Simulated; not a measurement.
## ZnTe2H2: complex band structure

Aim: relax a made-up compound, ZnTe2H2, and see how good a tunnel barrier it would be. It is built by putting Zn for Cd, Te for O in the CdH2O2 structure of space group P-3m1, with the volume rescaled by atomic radii. The parent structure comes from the Materials Project.

Calculated with an electronic-structure code; PBE DFT, plane waves, PAW files, in the first sound run; inputs show where later runs differ.

The structure was built from a prototype and need not be the compound's stable phase.

## (1) Set-up

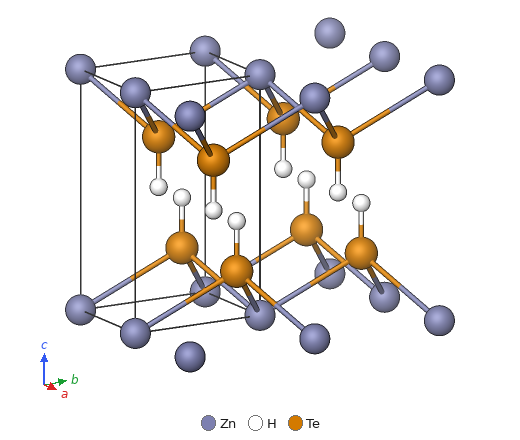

The starting structure, seen slightly off an axis (zinc blue, hydrogen white, tellurium orange). 2×2×1 cells are drawn. Bonds to atoms that aren't drawn are left out. Some periodic images of atoms are drawn too.

## (2) Relaxing the new crystal

The substituted atoms don't fit the parent's cell, so cell and atoms relax together. A small smearing keeps the run stable in case the gap closes on the way.

Contents of input.yaml:

```yaml
crystal:
  lattice:
    - [4.2094487927, 0.0, 0.0]
    - [-2.1047243963, 3.6454895904, 0.0]
    - [0.0, 0.0, 5.5594479354]
  atoms:
    - { symbol: Zn, position: [0.0, 0.0, 0.0] }
    - { symbol: H, position: [0.6666666667, 0.3333333333, 0.55096072] }
    - { symbol: H, position: [0.3333333333, 0.6666666667, 0.44903928] }
    - { symbol: Te, position: [0.6666666667, 0.3333333333, 0.759372] }
    - { symbol: Te, position: [0.3333333333, 0.6666666667, 0.240628] }
kpoints:
  mp_grid: { grid: [6, 6, 4] }
scf:
  occupations: { method: gaussian, width: 0.03 }
hamiltonian:
  xc: pbe
output:
  forces: true
  stress: true
relax:
  f_tol: 0.02
  max_steps: 60
  cell: {}
```

Started as:

```sh
dft run input.yaml --threads 2 --pin off --max-ram 4096MiB --backend cpu --events-out ev --progress --plain --runs-dir out
```

Numbers of over 12 decimals in the logs are rounded to 6 here.

The log of the run:

```text
Engine: dft, aarch64-unknown-linux-gnu
Pseudopotentials: kind: paw
Pseudopotential: Zn, paw, valence charge 12, recommended cutoff 420 eV (normal), Zn.paw
Pseudopotential: H, paw, valence charge 1, recommended cutoff 420 eV (normal), H.paw
Pseudopotential: Te, paw, valence charge 16, recommended cutoff 420 eV (normal), Te.paw
Functional definition: PBE
  parameter kappa = 0.804
  parameter beta = 0.066725
  exchange = pbe_x(kappa = kappa, mu = beta*pi^2/3)
  correlation = pbe_c(beta = beta)
Crystal: 5 atoms, lattice volume = 85.313 Å³
Basis set: ecut = 420 eV, 1657 PW (Γ), exchange–correlation on 60×60×80 points (8 copies of the dense FFT grid, shifted against one another)
Bands: 28, of which v1, the nominal top of the filled ones, is band 23 counted from 1 (22 counted from 0)
Symmetry: 12 space group operations
Space group: P-3m1 (ITA 164), of the structure as read, at distance tolerance 4.4e-5 Å
k-points: 24 of 144
Non-local potential: Zn, projectors of the file, l = 0: 2, l = 1: 2, l = 2: 3, l = 3: 1
Non-local potential: H, projectors of the file, l = 0: 2, l = 1: 1
Non-local potential: Te, projectors of the file, l = 0: 2, l = 1: 2, l = 2: 2, l = 3: 2
PAW form: soft (Blöchl's): semilocal exchange-correlation on the pseudo side does not see the compensation charge
PAW one-centre angular grid: Zn, 590 points (default); XC on 64 Gauss nodes
PAW one-centre angular grid: H, 110 points (default); XC on 64 Gauss nodes
PAW one-centre angular grid: Te, 590 points (default); XC on 64 Gauss nodes
Initial density: superposition of atomic densities (neutral atoms: chi_scale 0, normalization atom), corrected by the library's trained network
Initial wavefunctions: pseudopotential atomic-orbital guess
Functional: x = pbe(κ = 0.804, μ = 0.219515), c = pbe(β = 0.066725)
SCF iter   1: F=—  HF=-17299.675063 eV  |F-HF|=—  |Δ(HF+E_count)|=         —  Δρ=7.15e-3  dr2=5.23e-2  ethr=1.77e-3  ⟨swp⟩=6.9  Hψ=3256  notcnv=0
preconditioner: auto → Resta (q_TF=auto, 2.461 Å⁻¹)  ε∞=4.5  [insulator: Δε(μ)=1.122 eV  Ē_g=10.900 eV  σ=0.030 eV  W_gap=1.00  n_scr=22 (ndim 8)  ℏωp=20.5 eV  f_vac=0.020  D(μ)=0.00/eV (n_scr^D=0)  ε∞_Penn≈4.5]
SCF iter   2: F=—  HF=-17299.663899 eV  |F-HF|=—  |Δ(HF+E_count)|=   1.12e-2  Δρ=3.11e-3  dr2=8.17e-3  ethr=1.14e-4  ⟨swp⟩=3.0  Hψ=1513  notcnv=0  defer=24
SCF iter   3: F=—  HF=-17299.665035 eV  |F-HF|=—  |Δ(HF+E_count)|=   1.14e-3  Δρ=8.78e-4  dr2=6.44e-4  ethr=1.78e-5  ⟨swp⟩=2.6  Hψ=1192  notcnv=0  defer=24
SCF iter   4: F=—  HF=-17299.665476 eV  |F-HF|=—  |Δ(HF+E_count)|=   4.41e-4  Δρ=6.43e-4  dr2=2.80e-4  ethr=1.40e-6  ⟨swp⟩=2.0  Hψ=946  notcnv=0  defer=24
SCF iter   5: F=—  HF=-17299.665438 eV  |F-HF|=—  |Δ(HF+E_count)|=   3.82e-5  Δρ=1.68e-4  dr2=2.88e-5  ethr=6.08e-7  ⟨swp⟩=2.0  Hψ=909  notcnv=0  defer=24
SCF iter   6: F=—  HF=-17299.665487 eV  |F-HF|=—  |Δ(HF+E_count)|=   4.89e-5  Δρ=3.27e-5  dr2=1.20e-6  ethr=6.26e-8  ⟨swp⟩=2.0  Hψ=960  notcnv=0  defer=24
SCF iter   7: F=—  HF=-17299.665490 eV  |F-HF|=—  |Δ(HF+E_count)|=   2.58e-6  Δρ=1.32e-5  dr2=1.63e-7  ethr=2.61e-9  ⟨swp⟩=3.0  Hψ=1200  notcnv=0  defer=24
SCF iter   8: F=-17299.665490 eV  HF=-17299.665490 eV  |F-HF|=1.82e-8  |Δ(HF+E_count)|=   3.39e-7  Δρ=3.53e-6  dr2=1.84e-8  ethr=2.17e-10  ⟨swp⟩=4.7  Hψ=2229  notcnv=0
SCF 1 converged in 8 iterations: F = -17299.665490 eV  dr2 = 1.84e-8
  greatest PAW one-centre occupation: 1.000 electrons in one spin orbital (limit 2), on the Te atom at site 4 (counted from 0), in its partial waves of l = 2
relax step   1: F+E_penalty+E_count = -17299.66549011 eV  Δ(F+E_penalty+E_count) = +0.000e0 eV  max|allowed force component| = 2.834e1 eV/Å  Δτ_max = 0.0000 Å  P = +49.405 GPa  Ω = 85.313 Å³  (8 SCF iters, dr2 threshold 1.00e-7 eV, accepted)
Crystal: 5 atoms, lattice volume = 94.208 Å³
Basis set: ecut = 420 eV, 1825 PW (Γ), exchange–correlation on 60×60×80 points (8 copies of the dense FFT grid, shifted against one another)
Initial density: handed on by an earlier stage of this run
Initial wavefunctions: those handed on with the density
iter 1 solved again at ethr=1.14e-3 eV; its pass at ethr=3.10e-3 eV (dr2=5.24e-1 eV) is discarded
SCF iter   1: F=—  HF=-17309.260454 eV  |F-HF|=—  |Δ(HF+E_count)|=         —  Δρ=3.12e-2  dr2=5.25e-1  ethr=1.14e-3  ⟨swp⟩=1.0  Hψ=4392  notcnv=0
preconditioner: auto → Resta (q_TF=auto, 2.421 Å⁻¹)  ε∞=4.7  [insulator: Δε(μ)=0.868 eV  Ē_g=10.142 eV  σ=0.030 eV  W_gap=1.00  n_scr=22 (ndim 8)  ℏωp=19.5 eV  f_vac=0.061  D(μ)=0.00/eV (n_scr^D=0)  ε∞_Penn≈4.7]
SCF iter   2: F=—  HF=-17309.170204 eV  |F-HF|=—  |Δ(HF+E_count)|=   9.02e-2  Δρ=1.60e-2  dr2=1.38e-1  ethr=1.14e-3  ⟨swp⟩=2.1  Hψ=871  notcnv=0
SCF iter   3: F=—  HF=-17309.147943 eV  |F-HF|=—  |Δ(HF+E_count)|=   2.23e-2  Δρ=1.55e-3  dr2=3.37e-3  ethr=2.99e-4  ⟨swp⟩=2.8  Hψ=1252  notcnv=0  defer=18
SCF iter   4: F=—  HF=-17309.148367 eV  |F-HF|=—  |Δ(HF+E_count)|=   4.23e-4  Δρ=1.05e-3  dr2=8.79e-4  ethr=7.33e-6  ⟨swp⟩=2.0  Hψ=1054  notcnv=0  defer=20
SCF iter   5: F=—  HF=-17309.148241 eV  |F-HF|=—  |Δ(HF+E_count)|=   1.25e-4  Δρ=5.15e-4  dr2=2.36e-4  ethr=1.91e-6  ⟨swp⟩=2.0  Hψ=919  notcnv=0  defer=20
SCF iter   6: F=—  HF=-17309.148349 eV  |F-HF|=—  |Δ(HF+E_count)|=   1.08e-4  Δρ=1.50e-4  dr2=2.72e-5  ethr=5.12e-7  ⟨swp⟩=2.0  Hψ=952  notcnv=0  defer=20
SCF iter   7: F=—  HF=-17309.148387 eV  |F-HF|=—  |Δ(HF+E_count)|=   3.73e-5  Δρ=3.37e-5  dr2=2.00e-6  ethr=5.92e-8  ⟨swp⟩=2.0  Hψ=958  notcnv=0  defer=20
SCF iter   8: F=-17309.148392 eV  HF=-17309.148392 eV  |F-HF|=3.17e-7  |Δ(HF+E_count)|=   5.13e-6  Δρ=9.39e-6  dr2=1.56e-7  ethr=1.09e-9  ⟨swp⟩=5.1  Hψ=2685  notcnv=0
SCF 2 converged in 8 iterations: F = -17309.148392 eV  dr2 = 1.56e-7
  greatest PAW one-centre occupation: 0.998 electrons in one spin orbital (limit 2), on the Te atom at site 4 (counted from 0), in its partial waves of l = 2
relax step   2: F+E_penalty+E_count = -17309.14839223 eV  Δ(F+E_penalty+E_count) = -9.483e0 eV  max|allowed force component| = 4.002e0 eV/Å  Δτ_max = 0.1572 Å  P = +12.376 GPa  Ω = 94.208 Å³  energy of the carried Pulay correction = -8.687e-3 eV  (8 SCF iters, dr2 threshold 5.00e-7 eV, accepted)
Crystal: 5 atoms, lattice volume = 102.066 Å³
Basis set: ecut = 420 eV, 1983 PW (Γ), exchange–correlation on 60×60×80 points (8 copies of the dense FFT grid, shifted against one another)
iter 1 solved again at ethr=1.04e-4 eV; its pass at ethr=3.10e-3 eV (dr2=4.81e-2 eV) is discarded
SCF iter   1: F=—  HF=-17309.750145 eV  |F-HF|=—  |Δ(HF+E_count)|=         —  Δρ=7.63e-3  dr2=4.87e-2  ethr=1.04e-4  ⟨swp⟩=1.5  Hψ=4252  notcnv=0
[...]
relax step  10: F+E_penalty+E_count = -17310.06806250 eV  Δ(F+E_penalty+E_count) = -3.728e-2 eV  max|allowed force component| = 2.381e-3 eV/Å  Δτ_max = 0.0000 Å  P = +0.397 GPa  Ω = 112.863 Å³  stress off target by 8.74e-1 GPa  SCF on the basis re-selected at this cell (its energy is not comparable with the rows above)  (9 SCF iters)
relax step  11: F+E_penalty+E_count = -17310.08014002 eV  Δ(F+E_penalty+E_count) = -1.208e-2 eV  max|allowed force component| = 2.516e-2 eV/Å  Δτ_max = 0.0640 Å  P = +0.343 GPa  Ω = 115.499 Å³  energy of the carried Pulay correction = -1.252e-3 eV  (6 SCF iters, dr2 threshold 5.00e-7 eV, accepted)
relax step  12: F+E_penalty+E_count = -17310.09083612 eV  Δ(F+E_penalty+E_count) = -1.070e-2 eV  max|allowed force component| = 7.892e-2 eV/Å  Δτ_max = 0.0862 Å  P = +0.119 GPa  Ω = 119.794 Å³  energy of the carried Pulay correction = -3.415e-3 eV  (7 SCF iters, dr2 threshold 5.00e-7 eV, accepted)
relax step  13: F+E_penalty+E_count = -17310.09343163 eV  Δ(F+E_penalty+E_count) = -2.596e-3 eV  max|allowed force component| = 6.017e-2 eV/Å  Δτ_max = 0.1028 Å  P = +0.271 GPa  Ω = 124.280 Å³  energy of the carried Pulay correction = -5.839e-3 eV  (7 SCF iters, dr2 threshold 3.89e-7 eV, accepted)
relax step  14: F+E_penalty+E_count = -17310.09410696 eV  Δ(F+E_penalty+E_count) = -6.753e-4 eV  max|allowed force component| = 3.792e-2 eV/Å  Δτ_max = 0.0068 Å  P = -0.044 GPa  Ω = 125.307 Å³  energy of the carried Pulay correction = -6.423e-3 eV  (5 SCF iters, dr2 threshold 5.00e-7 eV, accepted)
relax step  15: F+E_penalty+E_count = -17310.09407244 eV  Δ(F+E_penalty+E_count) = +3.452e-5 eV  max|allowed force component| = 2.109e-2 eV/Å  Δτ_max = 0.0066 Å  P = +0.024 GPa  Ω = 125.565 Å³  energy of the carried Pulay correction = -6.566e-3 eV  (5 SCF iters, dr2 threshold 9.37e-8 eV, accepted)
relax step  16: F+E_penalty+E_count = -17310.09412651 eV  Δ(F+E_penalty+E_count) = -5.407e-5 eV  max|allowed force component| = 2.571e-4 eV/Å  Δτ_max = 0.0018 Å  P = +0.006 GPa  Ω = 125.527 Å³  energy of the carried Pulay correction = -6.542e-3 eV  (5 SCF iters, dr2 threshold 2.78e-8 eV, accepted)
relax step  17: F+E_penalty+E_count = -17310.10194825 eV  Δ(F+E_penalty+E_count) = -7.822e-3 eV  max|allowed force component| = 4.537e-3 eV/Å  Δτ_max = 0.0000 Å  P = +0.031 GPa  Ω = 125.527 Å³  stress off target by 1.03e-1 GPa  SCF on the basis re-selected at this cell (its energy is not comparable with the rows above)  (9 SCF iters)
relax step  18: F+E_penalty+E_count = -17310.10197265 eV  Δ(F+E_penalty+E_count) = -2.440e-5 eV  max|allowed force component| = 4.268e-3 eV/Å  Δτ_max = 0.0259 Å  P = +0.029 GPa  Ω = 126.837 Å³  energy of the carried Pulay correction = -5.450e-4 eV  (7 SCF iters, dr2 threshold 2.64e-8 eV, accepted)
relax step  19: F+E_penalty+E_count = -17310.10161020 eV  Δ(F+E_penalty+E_count) = +3.624e-4 eV  max|allowed force component| = 5.656e-3 eV/Å  Δτ_max = 0.0246 Å  P = +0.027 GPa  Ω = 128.189 Å³  energy of the carried Pulay correction = -1.116e-3 eV  (9 SCF iters, accepted)
relax step  20: F+E_penalty+E_count = -17310.10147838 eV  Δ(F+E_penalty+E_count) = +1.318e-4 eV  max|allowed force component| = 4.126e-4 eV/Å  Δτ_max = 0.0050 Å  P = +0.006 GPa  Ω = 128.536 Å³  energy of the carried Pulay correction = -1.263e-3 eV  (8 SCF iters, accepted)
iter 1 solved again at ethr=5.92e-7 eV; its pass at ethr=3.10e-3 eV (dr2=2.72e-4 eV) is discarded
SCF iter   1: F=—  HF=-17310.098658 eV  |F-HF|=—  |Δ(HF+E_count)|=         —  Δρ=2.41e-4  dr2=2.28e-6  ethr=5.92e-7  ⟨swp⟩=3.0  Hψ=4924  notcnv=0
preconditioner: auto → Resta (q_TF=auto, 2.299 Å⁻¹)  ε∞=4.2  [insulator: Δε(μ)=0.638 eV  Ē_g=9.380 eV  σ=0.030 eV  W_gap=1.00  n_scr=22 (ndim 8)  ℏωp=16.7 eV  f_vac=0.211  D(μ)=0.00/eV (n_scr^D=0)  ε∞_Penn≈4.2]
SCF iter   2: F=—  HF=-17310.101582 eV  |F-HF|=—  |Δ(HF+E_count)|=   2.92e-3  Δρ=1.24e-4  dr2=9.19e-7  ethr=4.95e-9  ⟨swp⟩=2.9  Hψ=1130  notcnv=0
SCF iter   3: F=—  HF=-17310.102723 eV  |F-HF|=—  |Δ(HF+E_count)|=   1.14e-3  Δρ=2.87e-5  dr2=1.20e-7  ethr=2.00e-9  ⟨swp⟩=2.8  Hψ=1074  notcnv=0
SCF iter   4: F=—  HF=-17310.102784 eV  |F-HF|=—  |Δ(HF+E_count)|=   6.10e-5  Δρ=4.62e-6  dr2=1.06e-8  ethr=2.62e-10  ⟨swp⟩=2.0  Hψ=965  notcnv=0
SCF iter   5: F=—  HF=-17310.102785 eV  |F-HF|=—  |Δ(HF+E_count)|=   1.06e-6  Δρ=1.38e-6  dr2=2.43e-9  ethr=2.30e-11  ⟨swp⟩=2.0  Hψ=948  notcnv=0
SCF iter   6: F=—  HF=-17310.102785 eV  |F-HF|=—  |Δ(HF+E_count)|=   7.77e-8  Δρ=5.13e-7  dr2=5.38e-10  ethr=5.29e-12  ⟨swp⟩=2.0  Hψ=952  notcnv=0
SCF iter   7: F=—  HF=-17310.102785 eV  |F-HF|=—  |Δ(HF+E_count)|=   9.39e-9  Δρ=1.59e-7  dr2=6.10e-11  ethr=1.17e-12  ⟨swp⟩=2.1  Hψ=946  notcnv=0
SCF iter   8: F=-17310.102785 eV  HF=-17310.102785 eV  |F-HF|=8.00e-11  |Δ(HF+E_count)|=  2.07e-10  Δρ=6.55e-8  dr2=5.90e-12  ethr=1.00e-12  ⟨swp⟩=4.9  Hψ=2266  notcnv=0
SCF 21 converged in 8 iterations: F = -17310.102785 eV  dr2 = 5.90e-12
relax step  21: F+E_penalty+E_count = -17310.10278544 eV  Δ(F+E_penalty+E_count) = -1.307e-3 eV  max|allowed force component| = 2.609e-4 eV/Å  Δτ_max = 0.0000 Å  P = +0.005 GPa  Ω = 128.536 Å³  stress off target by 7.84e-3 GPa  SCF on the basis re-selected at this cell (its energy is not comparable with the rows above)  (8 SCF iters)
basis re-selected at this cell: Δ(F+E_penalty+E_count) = -1.307e-3 eV, ΔP = -0.002 GPa vs the last step (what re-selecting the basis moved, of the pressure what is left beyond the Pulay correction that the steps carried, after the strain that the cell walked since its last selection, with what the two solves' SCF thresholds leave and, on support functions, any second-order correction that the steps lacked; it is no m [...]
SCF converged after 8 iterations
Free energy (F): -17310.102785 eV
Harris-Foulkes:  -17310.102785 eV  (|F-HF|=8.00e-11)
Internal energy: -17310.102785 eV  (E = F + TS)
E sigma→0 (E₀):  -17310.102785 eV
Fermi energy:    4.606003 eV
--- Per-component energies (eV) ---
  E_band       = -675.280920
  E_kinetic    = 515.863420
  E_local      = -6399.136041  (includes V_loc(G=0)·N_el)
  E_nonlocal   = -1.072510
  E_hartree    = 3325.933686
  E_xc         = -400.740131
  E_vxc        = -279.414493  (∫ρ·V_xc dr)
  E_paw        = -11156.613371  (= ΣΔE_a)
  E_vpaw       = -1163.385549  (= ΣTr[D̂ρ^β])
  E_aug_tail   = -0.002989  (compensation charges beyond the density's cutoff)
  E_ewald      = -3194.334850
  E_smearing   = -0.000000  (= −TS)
  E_closure    = -0.000000  (closes the sum)
  Σ components = -17310.102785   (vs F -17310.102785, Δ=0.00e0)
--- Forces (eV/Å), atoms counted from 1 ---
  atom   1  Zn    -0.00000000     0.00000000     0.00000000
  atom   2  H     -0.00000000    -0.00000000    -0.00023495
  atom   3  H      0.00000000     0.00000000     0.00023495
  atom   4  Te     0.00000000     0.00000000    -0.00026092
  atom   5  Te    -0.00000000    -0.00000000     0.00026092
  max |Σ_I F_I| component: 1.45e-19 eV/Å
--- Stress (GPa, compression-positive) ---
        0.002839      -0.000000      -0.000000
       -0.000000       0.002839      -0.000000
       -0.000000      -0.000000       0.007842
  P = ⅓ Tr σ = 0.0045 GPa (0.045 kbar)
--- Relaxed structure (18 steps of the walk, 18 accepted, 3 SCFs on fresh bases) ---
  F+E_penalty+E_count = -17310.10278544 eV   max|allowed force component| = 2.609e-4 eV/Å   (the final SCF, on the basis selected at the relaxed cell)
  cell:  # Å, volume = 128.5357 Å³
    - [4.454685, -3.054915680754999e-11, 6.287079530479805e-17]
    - [-2.227342, 3.857870, 2.30123082369408e-17]
    - [8.303389122184843e-17, 8.303389121957078e-17, 7.479272]
  atoms:
    - { symbol: Zn, position: [0, 0, -1.5903860993678202e-18] }
    - { symbol: H, position: [0.666667, 0.333333, 0.594076] }
    - { symbol: H, position: [0.333333, 0.666667, 0.405924] }
    - { symbol: Te, position: [0.666667, 0.333333, 0.819587] }
    - { symbol: Te, position: [0.333333, 0.666667, 0.180413] }
```

Run time: 40 s. Hardware: 2 threads of Arm Neoverse V2, shared host; peak memory 0.43 GiB.

Relaxation path:

| step | energy less that of the first step (eV) | largest force component (eV/Å) | pressure (GPa) | volume (Å³) |
| --- | --- | --- | --- | --- |
| 1 | 0.0000 | 28.3378 | 49.40 | 85.31 |
| 2 | -9.4829 | 4.0022 | 12.38 | 94.21 |
| 3 | -10.0710 | 2.3875 | 4.87 | 102.07 |
| 4 | -10.3082 | 0.5741 | 0.73 | 115.26 |
| 5 | -10.3529 | 0.2240 | -0.20 | 114.03 |
| 6 | -10.3601 | 0.1137 | -0.29 | 114.71 |
| 7 | -10.3641 | 0.0686 | -0.14 | 113.63 |
| 8 | -10.3652 | 0.0191 | 0.04 | 112.71 |
| 9 | -10.3653 | 0.0005 | 0.00 | 112.86 |
| 10* | -10.4026 | 0.0024 | 0.40 | 112.86 |
| 11 | -10.4146 | 0.0252 | 0.34 | 115.50 |
| 12 | -10.4253 | 0.0789 | 0.12 | 119.79 |
| 13 | -10.4279 | 0.0602 | 0.27 | 124.28 |
| 14 | -10.4286 | 0.0379 | -0.04 | 125.31 |
| 15 | -10.4286 | 0.0211 | 0.02 | 125.56 |
| 16 | -10.4286 | 0.0003 | 0.01 | 125.53 |
| 17* | -10.4365 | 0.0045 | 0.03 | 125.53 |
| 18 | -10.4365 | 0.0043 | 0.03 | 126.84 |
| 19 | -10.4361 | 0.0057 | 0.03 | 128.19 |
| 20 | -10.4360 | 0.0004 | 0.01 | 128.54 |
| 21* | -10.4373 | 0.0003 | 0.00 | 128.54 |

Relaxation steps marked * repeat the geometry before them on a plane-wave basis chosen anew for their cell, so energy and pressure can jump there.

Forces are held to the 12 operations that the run works with; a distortion that breaks them can't arise in this run.

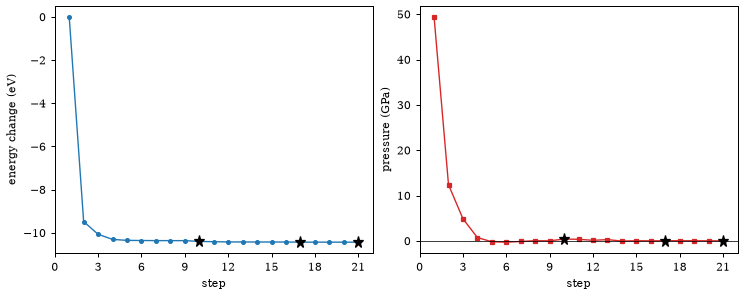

Energy and pressure along the relaxation. Stars mark steps on a basis chosen anew.

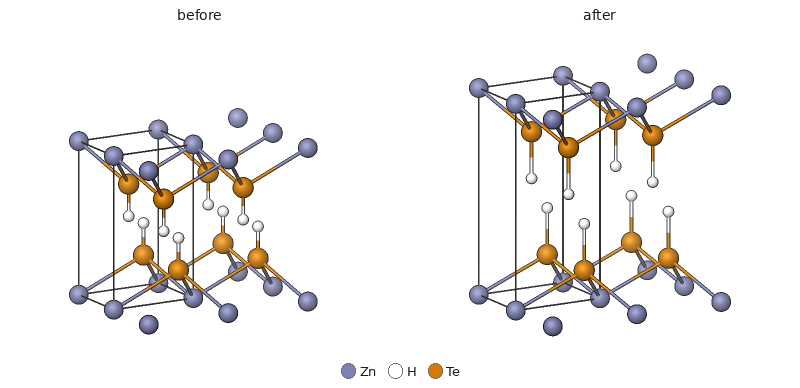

Before and after, at one scale. Bonds to atoms that aren't drawn are left out.

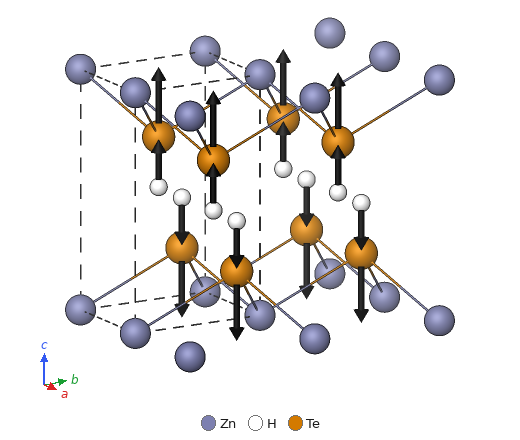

Displacements in the relaxation, exaggerated, measured against the changing cell; the longest in the cell stands for 0.45 Å. Bonds to atoms that aren't drawn are left out. 2×2×1 cells are drawn. Some periodic images of atoms are drawn too.

| cell as run | before | after | change |
| --- | --- | --- | --- |
| a (Å) | 4.209 | 4.455 | +5.8 % |
| b (Å) | 4.209 | 4.455 | +5.8 % |
| c (Å) | 5.559 | 7.479 | +34.5 % |
| volume (Å³/atom) | 17.06 | 25.71 | +50.7 % |

The atoms that moved most (Å, as changes of fractional coordinates times the final cell):

| atom | dx | dy | dz | length |
| --- | --- | --- | --- | --- |
| Te4 | 0.000 | 0.000 | 0.450 | 0.450 |
| Te5 | 0.000 | 0.000 | -0.450 | 0.450 |
| H3 | 0.000 | 0.000 | -0.322 | 0.322 |
| H2 | 0.000 | 0.000 | 0.322 | 0.322 |

The relaxed structure:

```xyz
5
Lattice="4.4547 0.0000 0.0000 -2.2273 3.8579 0.0000 0.0000 0.0000 7.4793" Properties=species:S:1:pos:R:3 pbc="T T T"
Zn    0.0000    0.0000    0.0000
H     2.2273    1.2860    4.4433
H     0.0000    2.5719    3.0360
Te    2.2273    1.2860    6.1299
Te    0.0000    2.5719    1.3494
```

This step gave:

```
free energy  : -17310.1028 eV
Fermi energy : 4.606 eV
pressure     : 0.004506 GPa
```

The largest force component on a free atom ends at 2.6e-4 eV/Å.

(Continued in part 2 of 3.)

[Logs are printed without paths, hosts, clocks, repeated set-up lines and the standing remarks that a program may print on its own settings, such as how far it seeks lower states.]

[Hosts, paths, dates, database ids (printed as entryN), source tags and the programs' standing remarks are cut or masked in the printed files.]
